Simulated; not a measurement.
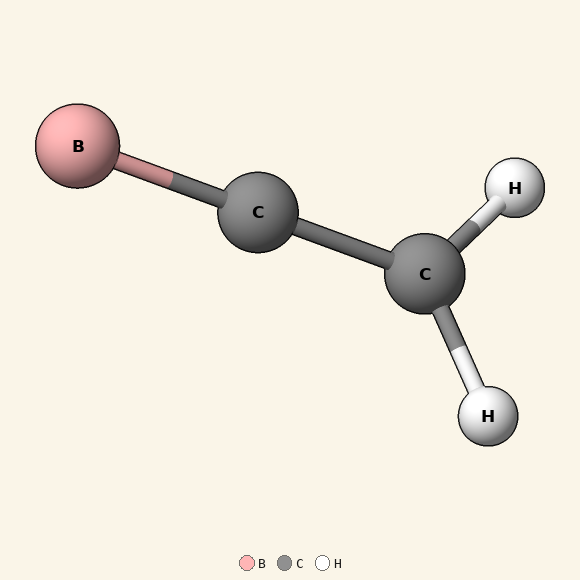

Charge −1, singlet. The geometry was computed by an optimisation with PBE0-D4/def2-TZVPD. No frequency run is at hand to confirm it as a minimum. Level of theory: RKS PBE0-D4/def2-TZVPPD.

Predict the main results.

The species is C2H2B(-).
- HOMO energy (Kohn–Sham orbital): −0.03 eV

The PBE0-D4/def2-TZVPPD run behind this (5 atoms in its input) took 1.1 s of wall time on 2 threads of Arm Neoverse V1. The host was shared with other jobs. The program was a development build.
